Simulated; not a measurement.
**Geometry relaxation of Tl3VRu (part 1 of 2)**

The run: geometry relaxation of Tl3VRu (5 atoms in the cell). Method and program: DFT PBE, scalar-relativistic, plane waves, PAW, spin-polarised.

The structure was made by swapping elements on the sites of another compound; it need not be a known phase. It belongs to a series of runs on one base structure; here: cubic perovskite type (Pm-3m, No. 221). Figures and captions count atoms from 1; the log counts them from 0 in places.

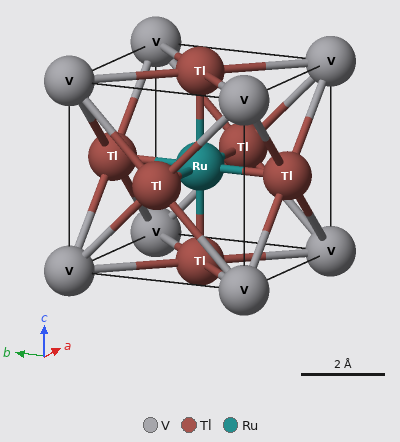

Fig. 1: The input geometry (ball-and-stick view of the cell of the calculation, seen at an oblique angle).

## Input file
```yaml
crystal:
  lattice:
    - [4.7510470727, 0.0, 0.0]
    - [0.0, 4.7510470727, 0.0]
    - [0.0, 0.0, 4.7510470727]
  atoms:
    - { symbol: V, position: [0.0, 0.0, 0.0], spin: 3.8 }
    - { symbol: Tl, position: [0.0, 0.5, 0.5] }
    - { symbol: Tl, position: [0.5, 0.0, 0.5] }
    - { symbol: Tl, position: [0.5, 0.5, 0.0] }
    - { symbol: Ru, position: [0.5, 0.5, 0.5], spin: 0.44 }
basis:
  ecutwfc: 420
kpoints:
  mp_grid: { grid: [4, 4, 4] }
hamiltonian:
  xc: pbe
scf:
  occupations: { method: gaussian, width: 0.1 }
  lower_state_search: "off"
output:
  forces: true
  stress: true
  eigenvalues: true
  populations: true
magnetization:
  spin_polarized: true
relax:
  adjacent_minimum: "off"
  f_tol: 0.04
  max_steps: 70
  cell: { stress_tol: 0.4 }
```

Hardware: 1 thread of Arm Neoverse V2, 24 GiB of memory available, shared host.

Command:
```bash
dft run input.yaml --threads 1 --pin off --max-ram 2560MiB --backend cpu --events-out ev --progress --plain --runs-dir out
```

## Log
```
Engine: dft, aarch64-unknown-linux-gnu
Pseudopotentials: kind: paw
Pseudopotential: V, paw, valence charge 13, recommended cutoff 420 eV (normal), V.paw
Pseudopotential: Tl, paw, valence charge 13, recommended cutoff 420 eV (normal), Tl.paw
Pseudopotential: Ru, paw, valence charge 16, recommended cutoff 420 eV (normal), Ru.paw
Functional definition: PBE
  parameter kappa = 0.804
  parameter beta = 0.06672455060314922
  exchange = pbe_x(kappa = kappa, mu = beta*pi^2/3)
  correlation = pbe_c(beta = beta)
Crystal: 5 atoms, lattice volume = 107.243 Å³
Basis set: ecut = 420 eV, 2103 PW (Γ), exchange–correlation on 64×64×64 points (8 copies of the dense FFT grid, shifted against one another)
Bands: 44, of which v1, the nominal top of the filled ones, is band 34 counted from 1 (33 counted from 0)
Symmetry: 48 space group operations
Space group: Pm-3m (ITA 221), of the structure as read, at distance tolerance 4.8e-5 Å
Magnetic group: BNS 221.92 (UNI 1594), of the structure as read, at distance tolerance 4.8e-5 Å
k-points: 10 of 64
Non-local potential: V, projectors of the file, l = 0: 3, l = 1: 2, l = 2: 3, l = 3: 1
Non-local potential: Tl, projectors of the file, l = 0: 2, l = 1: 2, l = 2: 2, l = 3: 1
Non-local potential: Ru, projectors of the file, l = 0: 3, l = 1: 2, l = 2: 2, l = 3: 1
PAW form: soft (Blöchl's): semilocal exchange-correlation on the pseudo side does not see the compensation charge
PAW one-centre angular grid: V, 590 points (default); XC on 64 Gauss nodes
PAW one-centre angular grid: Tl, 590 points (default); XC on 64 Gauss nodes
PAW one-centre angular grid: Ru, 590 points (default); XC on 64 Gauss nodes
Initial density: superposition of atomic densities (chi_scale 0.1, normalization cell, long waves kept (reshape's long-wave potential 0.00 eV rms))
Starting moments: Σ|m| = 4.24 μB on 2 of 5 sites
Initial wavefunctions: pseudopotential atomic-orbital guess
Functional: x = pbe(κ = 0.804, μ = 0.2195149727645171), c = pbe(β = 0.06672455060314922)
SCF iter   1: F=—  HF=-43118.521743 eV  |F-HF|=—  |Δ(HF+E_count)|=         —  Δρ=7.75e-2 (↑7.75e-2 ↓5.26e-2)  dr2=2.48e1  dr2_m=3.35e-1  M=4.946 μB ∫|m|=5.062 μB  β_m=0.30  ethr=3.10e-3  ⟨swp⟩=8.3  Hψ=3493  notcnv=0
preconditioner: auto → Kerker (q_TF=auto, 2.529 Å⁻¹)  [metal: Δε(μ)=0.052 eV  Ē_g=10.794 eV  σ=0.100 eV  W_gap=0.28  n_scr=26 (ndim 8)  ℏωp=25.9 eV  f_vac=0.000  D(μ)=2.61/eV (n_scr^D=18)]
spin=Collinear: Kerker preconditioning applied to the charge; magnetization (m = ρ↑ − ρ↓) channel mixes plain (no charge-response kernel on spin).
SCF iter   2: F=—  HF=-43116.234480 eV  |F-HF|=—  |Δ(HF+E_count)|=    2.29e0  Δρ=6.07e-2 (↑6.07e-2 ↓3.07e-2)  dr2=3.77e0  dr2_m=1.73e0  M=3.456 μB ∫|m|=3.607 μB  β_m=0.30  ethr=3.10e-3  ⟨swp⟩=3.0  Hψ=1994  notcnv=0  defer=49
SCF iter   3: F=—  HF=-43116.184597 eV  |F-HF|=—  |Δ(HF+E_count)|=   4.99e-2  Δρ=1.95e-2 (↑1.58e-2 ↓1.95e-2)  dr2=8.73e-1  dr2_m=1.50e-1  M=4.461 μB ∫|m|=4.547 μB  β_m=1.00  ethr=3.10e-3  ⟨swp⟩=2.3  Hψ=1261  notcnv=0  defer=49
SCF iter   4: F=—  HF=-43116.735291 eV  |F-HF|=—  |Δ(HF+E_count)|=   5.51e-1  Δρ=7.09e-2 (↑7.09e-2 ↓1.25e-2)  dr2=9.08e0  dr2_m=1.31e0  M=3.170 μB ∫|m|=3.317 μB  β_m=0.30  ethr=1.28e-3  ⟨swp⟩=3.1  Hψ=1744  notcnv=0  defer=54
SCF iter   5: F=—  HF=-43116.284259 eV  |F-HF|=—  |Δ(HF+E_count)|=   4.51e-1  Δρ=2.20e-2 (↑2.20e-2 ↓5.57e-3)  dr2=1.32e0  dr2_m=7.92e-2  M=3.755 μB ∫|m|=3.942 μB  β_m=1.00  ethr=1.28e-3  ⟨swp⟩=2.5  Hψ=1288  notcnv=0  defer=52
SCF iter   6: F=—  HF=-43116.316114 eV  |F-HF|=—  |Δ(HF+E_count)|=   3.19e-2  Δρ=3.86e-2 (↑3.86e-2 ↓1.19e-2)  dr2=1.73e0  dr2_m=5.44e-1  M=4.718 μB ∫|m|=4.876 μB  β_m=1.00  ethr=1.28e-3  ⟨swp⟩=2.5  Hψ=1327  notcnv=0  defer=52
SCF iter   7: F=—  HF=-43116.194155 eV  |F-HF|=—  |Δ(HF+E_count)|=   1.22e-1  Δρ=8.40e-3 (↑1.73e-3 ↓8.40e-3)  dr2=1.42e-1  dr2_m=1.67e-2  M=4.607 μB ∫|m|=4.769 μB  β_m=0.30  ethr=1.28e-3  ⟨swp⟩=2.2  Hψ=1130  notcnv=0  defer=51
SCF iter   8: F=—  HF=-43116.203631 eV  |F-HF|=—  |Δ(HF+E_count)|=   9.48e-3  Δρ=7.09e-3 (↑7.09e-3 ↓6.13e-3)  dr2=5.82e-3  dr2_m=4.22e-2  M=4.460 μB ∫|m|=4.632 μB  β_m=0.30  ethr=2.09e-4  ⟨swp⟩=2.0  Hψ=1001  notcnv=0  defer=52
Mixer restart at iter 8: flushing history
spin-set hold released at iteration 8 (site moments contracting): the magnetisation degrees of freedom join the quasi-Newton model from the next iteration; the mixer history was flushed
SCF iter   9: F=—  HF=-43116.212405 eV  |F-HF|=—  |Δ(HF+E_count)|=   8.77e-3  Δρ=4.37e-3 (↑4.08e-3 ↓4.37e-3)  dr2=1.66e-3  dr2_m=1.74e-2  M=4.484 μB ∫|m|=4.656 μB  β_m=0.53  ethr=8.55e-6  ⟨swp⟩=2.1  Hψ=1169  notcnv=0  defer=52
SCF iter  10: F=—  HF=-43116.223948 eV  |F-HF|=—  |Δ(HF+E_count)|=   1.15e-2  Δρ=6.36e-3 (↑6.36e-3 ↓1.98e-3)  dr2=5.65e-2  dr2_m=1.42e-2  M=4.374 μB ∫|m|=4.562 μB  β_m=0.31  ethr=2.45e-6  ⟨swp⟩=2.0  Hψ=1504  notcnv=0  defer=52  recentre
SCF iter  11: F=—  HF=-43116.221337 eV  |F-HF|=—  |Δ(HF+E_count)|=   2.61e-3  Δρ=1.11e-3 (↑1.02e-3 ↓1.11e-3)  dr2=2.23e-4  dr2_m=1.09e-3  M=4.475 μB ∫|m|=4.653 μB  β_m=0.43  ethr=2.45e-6  ⟨swp⟩=2.0  Hψ=1612  notcnv=0  defer=52
SCF iter  12: F=—  HF=-43116.221971 eV  |F-HF|=—  |Δ(HF+E_count)|=   6.34e-4  Δρ=1.87e-4 (↑1.87e-4 ↓1.31e-4)  dr2=1.08e-4  dr2_m=1.11e-5  M=4.470 μB ∫|m|=4.651 μB  β_m=0.71  ethr=3.29e-7  ⟨swp⟩=2.0  Hψ=1305  notcnv=0  defer=53
SCF iter  13: F=—  HF=-43116.222009 eV  |F-HF|=—  |Δ(HF+E_count)|=   3.81e-5  Δρ=1.39e-4 (↑1.39e-4 ↓6.59e-5)  dr2=4.44e-5  dr2_m=5.62e-6  M=4.476 μB ∫|m|=4.658 μB  β_m=0.86  ethr=1.58e-7  ⟨swp⟩=2.0  Hψ=1033  notcnv=0  defer=53
SCF iter  14: F=—  HF=-43116.221625 eV  |F-HF|=—  |Δ(HF+E_count)|=   3.84e-4  Δρ=1.17e-4 (↑1.17e-4 ↓2.42e-5)  dr2=2.45e-5  dr2_m=3.29e-6  M=4.476 μB ∫|m|=4.659 μB  β_m=0.76  ethr=6.53e-8  ⟨swp⟩=1.9  Hψ=909  notcnv=0  defer=53
SCF iter  15: F=—  HF=-43116.221623 eV  |F-HF|=—  |Δ(HF+E_count)|=   1.18e-6  Δρ=8.18e-6 (↑8.18e-6 ↓5.10e-6)  dr2=1.16e-7  dr2_m=1.79e-8  M=4.474 μB ∫|m|=4.657 μB  β_m=0.88  ethr=3.60e-8  ⟨swp⟩=1.5  Hψ=867  notcnv=0  defer=53
iter 16 did not close the SCF: its close was put off until two iterations running show no level that it waits for move by more than its bar (scf_convergence_deferred on its scf_iter line)
SCF iter  16: F=-43116.221623 eV  HF=-43116.221623 eV  |F-HF|=4.28e-8  |Δ(HF+E_count)|=   4.93e-8  Δρ=5.75e-6 (↑5.75e-6 ↓2.12e-6)  dr2=5.92e-8  dr2_m=8.67e-9  M=4.474 μB ∫|m|=4.657 μB  β_m=0.94  ethr=1.47e-10  ⟨swp⟩=9.4  Hψ=3260  notcnv=0
iter 17 did not close the SCF: its close was put off until two iterations running show no level that it waits for move by more than its bar (scf_convergence_deferred on its scf_iter line)
SCF iter  17: F=-43116.221623 eV  HF=-43116.221623 eV  |F-HF|=1.24e-10  |Δ(HF+E_count)|=   1.86e-9  Δρ=6.57e-7 (↑3.28e-7 ↓6.57e-7)  dr2=8.11e-10  dr2_m=1.20e-10  M=4.474 μB ∫|m|=4.657 μB  β_m=0.97  ethr=8.71e-11  ⟨swp⟩=2.0  Hψ=2237  notcnv=0
SCF iter  18: F=-43116.221623 eV  HF=-43116.221623 eV  |F-HF|=2.98e-10  |Δ(HF+E_count)|=  3.06e-10  Δρ=3.23e-7 (↑3.23e-7 ↓2.34e-7)  dr2=3.59e-10  dr2_m=4.11e-11  M=4.474 μB ∫|m|=4.657 μB  ethr=1.19e-12  ⟨swp⟩=1.0  Hψ=1981  notcnv=0
SCF 1 converged in 18 iterations: F = -43116.221623 eV  dr2 = 3.59e-10
  greatest PAW one-centre occupation: 1.000 electrons in one spin orbital (limit 2), on the Ru atom at site 4 (counted from 0), in its partial waves of l = 0
relax step   1: F+E_penalty+E_count = -43116.22162348 eV  Δ(F+E_penalty+E_count) = +0.000e0 eV  max|allowed force component| = 4.896e-29 eV/Å  Δτ_max = 0.0000 Å  P = +32.874 GPa  Ω = 107.243 Å³  (18 SCF iters, dr2 threshold 1.00e-7 eV, accepted)
Crystal: 5 atoms, lattice volume = 123.704 Å³
Basis set: ecut = 420 eV, 2469 PW (Γ), exchange–correlation on 64×64×64 points (8 copies of the dense FFT grid, shifted against one another)
Initial density: handed on by an earlier stage of this run
Starting moments: Σ|m| = 4.24 μB on 2 of 5 sites; this step starts from the density that it was given
Initial wavefunctions: those handed on with the density
iter 1 solved again at ethr=6.98e-4 eV; its pass at ethr=3.10e-3 eV (dr2=4.75e-1 eV) is discarded
SCF iter   1: F=—  HF=-43118.430916 eV  |F-HF|=—  |Δ(HF+E_count)|=         —  Δρ=8.72e-3 (↑8.72e-3 ↓6.93e-3)  dr2=4.71e-1  dr2_m=1.21e-2  M=4.470 μB ∫|m|=4.691 μB  β_m=0.30  ethr=6.98e-4  ⟨swp⟩=1.0  Hψ=4163  notcnv=0
preconditioner: auto → Kerker (q_TF=auto, 2.469 Å⁻¹)  [metal: Δε(μ)=0.048 eV  Ē_g=10.918 eV  σ=0.100 eV  W_gap=0.26  n_scr=26 (ndim 8)  ℏωp=24.1 eV  f_vac=0.000  D(μ)=5.81/eV (n_scr^D=56)]
spin=Collinear: Kerker preconditioning applied to the charge; magnetization (m = ρ↑ − ρ↓) channel mixes plain (no charge-response kernel on spin).
SCF iter   2: F=—  HF=-43118.395425 eV  |F-HF|=—  |Δ(HF+E_count)|=   3.55e-2  Δρ=1.15e-2 (↑1.15e-2 ↓5.78e-3)  dr2=1.95e-1  dr2_m=6.24e-2  M=4.764 μB ∫|m|=4.958 μB  β_m=0.27  ethr=6.93e-4  ⟨swp⟩=2.1  Hψ=1106  notcnv=0
SCF iter   3: F=—  HF=-43118.389396 eV  |F-HF|=—  |Δ(HF+E_count)|=   6.03e-3  Δρ=3.46e-3 (↑2.59e-3 ↓3.46e-3)  dr2=3.89e-2  dr2_m=6.64e-3  M=4.613 μB ∫|m|=4.817 μB  β_m=0.32  ethr=2.87e-4  ⟨swp⟩=1.9  Hψ=1072  notcnv=0  defer=2
SCF iter   4: F=—  HF=-43118.390300 eV  |F-HF|=—  |Δ(HF+E_count)|=   9.04e-4  Δρ=4.28e-3 (↑4.28e-3 ↓2.29e-3)  dr2=1.52e-2  dr2_m=9.92e-3  M=4.693 μB ∫|m|=4.886 μB  β_m=0.51  ethr=5.73e-5  ⟨swp⟩=1.4  Hψ=881  notcnv=0  defer=2
SCF iter   5: F=—  HF=-43118.390909 eV  |F-HF|=—  |Δ(HF+E_count)|=   6.10e-4  Δρ=1.46e-3 (↑1.46e-3 ↓8.26e-4)  dr2=2.45e-3  dr2_m=1.08e-3  M=4.684 μB ∫|m|=4.873 μB  β_m=0.75  ethr=2.23e-5  ⟨swp⟩=2.0  Hψ=983  notcnv=0  defer=2
SCF iter   6: F=—  HF=-43118.390912 eV  |F-HF|=—  |Δ(HF+E_count)|=   2.96e-6  Δρ=5.25e-4 (↑5.25e-4 ↓1.83e-4)  dr2=1.05e-3  dr2_m=6.11e-5  M=4.674 μB ∫|m|=4.860 μB  β_m=0.84  ethr=3.60e-6  ⟨swp⟩=2.0  Hψ=1478  notcnv=0  defer=2
SCF iter   7: F=—  HF=-43118.390886 eV  |F-HF|=—  |Δ(HF+E_count)|=   2.68e-5  Δρ=2.09e-4 (↑2.09e-4 ↓7.12e-5)  dr2=1.57e-4  dr2_m=1.01e-5  M=4.681 μB ∫|m|=4.867 μB  β_m=0.79  ethr=1.54e-6  ⟨swp⟩=1.0  Hψ=866  notcnv=0  defer=2
SCF iter   8: F=—  HF=-43118.390884 eV  |F-HF|=—  |Δ(HF+E_count)|=   2.01e-6  Δρ=2.27e-5 (↑2.27e-5 ↓9.33e-6)  dr2=9.37e-7  dr2_m=1.69e-7  M=4.686 μB ∫|m|=4.871 μB  β_m=0.89  ethr=2.30e-7  ⟨swp⟩=1.1  Hψ=868  notcnv=0  defer=2
iter 9 did not close the SCF: its close was put off until two iterations running show no level that it waits for move by more than its bar (scf_convergence_deferred on its scf_iter line)
SCF iter   9: F=-43118.390884 eV  HF=-43118.390884 eV  |F-HF|=4.36e-9  |Δ(HF+E_count)|=   3.19e-7  Δρ=3.86e-6 (↑3.86e-6 ↓2.67e-6)  dr2=5.29e-8  dr2_m=2.34e-9  M=4.686 μB ∫|m|=4.871 μB  β_m=0.95  ethr=7.35e-10  ⟨swp⟩=6.3  Hψ=3081  notcnv=0
iter 10 did not close the SCF: its close was put off until two iterations running show no level that it waits for move by more than its bar (scf_convergence_deferred on its scf_iter line)
SCF iter  10: F=-43118.390884 eV  HF=-43118.390884 eV  |F-HF|=4.06e-9  |Δ(HF+E_count)|=   2.31e-8  Δρ=1.89e-6 (↑1.89e-6 ↓1.06e-6)  dr2=1.02e-8  dr2_m=8.83e-10  M=4.686 μB ∫|m|=4.871 μB  β_m=0.97  ethr=7.79e-11  ⟨swp⟩=1.7  Hψ=2252  notcnv=0
SCF iter  11: F=-43118.390884 eV  HF=-43118.390884 eV  |F-HF|=2.01e-8  |Δ(HF+E_count)|=   2.62e-9  Δρ=3.00e-6 (↑3.00e-6 ↓6.17e-7)  dr2=2.20e-8  dr2_m=2.39e-9  M=4.686 μB ∫|m|=4.872 μB  ethr=1.50e-11  ⟨swp⟩=1.0  Hψ=2257  notcnv=0
SCF 2 converged in 11 iterations: F = -43118.390884 eV  dr2 = 2.20e-8
[... from here on the iterations of each SCF are left out, up to the last one ...]
relax step   2: F+E_penalty+E_count = -43118.39088390 eV  Δ(F+E_penalty+E_count) = -2.169e0 eV  max|allowed force component| = 3.939e-29 eV/Å  Δτ_max = 0.0000 Å  P = +11.992 GPa  Ω = 123.704 Å³  energy of the carried Pulay correction = -7.868e-3 eV  (11 SCF iters, dr2 threshold 5.00e-7 eV, accepted)
Crystal: 5 atoms, lattice volume = 135.627 Å³
Basis set: ecut = 420 eV, 2601 PW (Γ), exchange–correlation on 64×64×64 points (8 copies of the dense FFT grid, shifted against one another)
preconditioner: auto → Kerker (q_TF=auto, 2.432 Å⁻¹)  [metal: Δε(μ)=0.016 eV  Ē_g=10.554 eV  σ=0.100 eV  W_gap=0.09  n_scr=26 (ndim 8)  ℏωp=23.0 eV  f_vac=0.000  D(μ)=7.22/eV (n_scr^D=80)]
spin=Collinear: Kerker preconditioning applied to the charge; magnetization (m = ρ↑ − ρ↓) channel mixes plain (no charge-response kernel on spin).
SCF 3 converged in 11 iterations: F = -43118.945925 eV  dr2 = 3.57e-8
relax step   3: F+E_penalty+E_count = -43118.94592467 eV  Δ(F+E_penalty+E_count) = -5.550e-1 eV  max|allowed force component| = 2.198e-29 eV/Å  Δτ_max = 0.0000 Å  P = +3.707 GPa  Ω = 135.627 Å³  energy of the carried Pulay correction = -1.291e-2 eV  (11 SCF iters, dr2 threshold 5.00e-7 eV, accepted)
Crystal: 5 atoms, lattice volume = 144.841 Å³
Basis set: ecut = 420 eV, 2897 PW (Γ), exchange–correlation on 64×64×64 points (8 copies of the dense FFT grid, shifted against one another)
preconditioner: auto → Kerker (q_TF=auto, 2.405 Å⁻¹)  [metal: Δε(μ)=0.012 eV  Ē_g=10.329 eV  σ=0.100 eV  W_gap=0.07  n_scr=32 (ndim 8)  ℏωp=22.2 eV  f_vac=0.003  D(μ)=8.31/eV (n_scr^D=80)]
spin=Collinear: Kerker preconditioning applied to the charge; magnetization (m = ρ↑ − ρ↓) channel mixes plain (no charge-response kernel on spin).
SCF 4 converged in 11 iterations: F = -43119.025806 eV  dr2 = 1.79e-8
relax step   4: F+E_penalty+E_count = -43119.02580610 eV  Δ(F+E_penalty+E_count) = -7.988e-2 eV  max|allowed force component| = 9.019e-30 eV/Å  Δτ_max = 0.0000 Å  P = -0.579 GPa  Ω = 144.841 Å³  energy of the carried Pulay correction = -1.648e-2 eV  (11 SCF iters, dr2 threshold 5.00e-7 eV, accepted)
Crystal: 5 atoms, lattice volume = 143.383 Å³
Basis set: ecut = 420 eV, 2801 PW (Γ), exchange–correlation on 64×64×64 points (8 copies of the dense FFT grid, shifted against one another)
preconditioner: auto → Kerker (q_TF=auto, 2.409 Å⁻¹)  [metal: Δε(μ)=0.046 eV  Ē_g=10.295 eV  σ=0.100 eV  W_gap=0.25  n_scr=32 (ndim 8)  ℏωp=22.4 eV  f_vac=0.001  D(μ)=6.27/eV (n_scr^D=56)]
spin=Collinear: Kerker preconditioning applied to the charge; magnetization (m = ρ↑ − ρ↓) channel mixes plain (no charge-response kernel on spin).
SCF 5 converged in 7 iterations: F = -43119.028940 eV  dr2 = 2.50e-7
relax step   5: F+E_penalty+E_count = -43119.02894027 eV  Δ(F+E_penalty+E_count) = -3.134e-3 eV  max|allowed force component| = 1.870e-29 eV/Å  Δτ_max = 0.0000 Å  P = +0.015 GPa  Ω = 143.383 Å³  energy of the carried Pulay correction = -1.593e-2 eV  (7 SCF iters, dr2 threshold 5.00e-7 eV, accepted)
Basis set: ecut = 420 eV, 2801 PW (Γ), exchange–correlation on 72×72×72 points (8 copies of the dense FFT grid, shifted against one another)
Initial wavefunctions: pseudopotential atomic-orbital guess (no wavefunctions were taken with the density)
preconditioner: auto → Kerker (q_TF=auto, 2.409 Å⁻¹)  [metal: Δε(μ)=0.048 eV  Ē_g=10.302 eV  σ=0.100 eV  W_gap=0.26  n_scr=32 (ndim 8)  ℏωp=22.4 eV  f_vac=0.001  D(μ)=6.55/eV (n_scr^D=56)]
spin=Collinear: Kerker preconditioning applied to the charge; magnetization (m = ρ↑ − ρ↓) channel mixes plain (no charge-response kernel on spin).
SCF 6 converged in 10 iterations: F = -43119.064784 eV  dr2 = 2.31e-10
relax step   6: F+E_penalty+E_count = -43119.06478374 eV  Δ(F+E_penalty+E_count) = -3.584e-2 eV  max|allowed force component| = 1.901e-29 eV/Å  Δτ_max = 0.0000 Å  P = +0.486 GPa  Ω = 143.383 Å³  stress off target by 4.86e-1 GPa  SCF on the basis re-selected at this cell (its energy is not comparable with the rows above)  (10 SCF iters)
basis re-selected at this cell: Δ(F+E_penalty+E_count) = -3.584e-2 eV, ΔP = +0.471 GPa vs the last step (what re-selecting the basis moved, of the pressure what is left beyond the Pulay correction that the steps carried, after the strain that the cell walked since its last selection, with what the two solves' SCF thresholds leave and, on support functions, any second-order correction that the steps lacked; it is no measure of the basis error at this ecutwfc). The dense FFT grid was sized anew with the basis: this SCF ran on 36×36×36 points, the steps before it on 32×32×32, so part of this shift can come from that change (see relax.cell in the input reference). This SCF's stress stands 4.86e-1 GPa from its target on what of the cell is left free (relax.cell.stress_tol is 4.00e-1 GPa) and its largest allowed force component is 1.90e-29 eV/Å (relax.f_tol is 4.00e-2 eV/Å): not within both, so this SCF does not close the relaxation
Crystal: 5 atoms, lattice volume = 144.567 Å³
preconditioner: auto → Kerker (q_TF=auto, 2.406 Å⁻¹)  [metal: Δε(μ)=0.047 eV  Ē_g=10.284 eV  σ=0.100 eV  W_gap=0.26  n_scr=32 (ndim 8)  ℏωp=22.3 eV  f_vac=0.002  D(μ)=6.95/eV (n_scr^D=80)]
spin=Collinear: Kerker preconditioning applied to the charge; magnetization (m = ρ↑ − ρ↓) channel mixes plain (no charge-response kernel on spin).
SCF 7 converged in 7 iterations: F = -43119.066418 eV  dr2 = 1.16e-7
```

Cost: the PBE cell relaxation behind this (5 atoms in its input) took 52 s on one thread of Arm Neoverse V2. The machine was shared, and the program was a development build.
